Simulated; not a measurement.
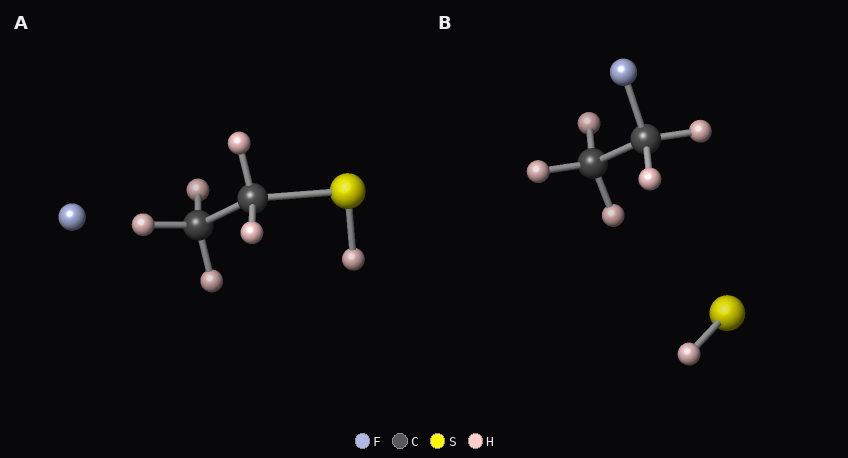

2 stationary structures of one formula. State: charge −1, singlet. Geometries: PBE0-D4/def2-TZVPD. Electronic energies: CCSD(T)/CBS (MP2 limit from def2-TZVPPD and def2-QZVPPD plus CCSD(T) − MP2), without zero-point energy. Each is one conformer, not always the lowest.

Rank them by energy, lowest first.

B is lowest (a minimum); A lies 35.6 kJ/mol above it (a minimum).
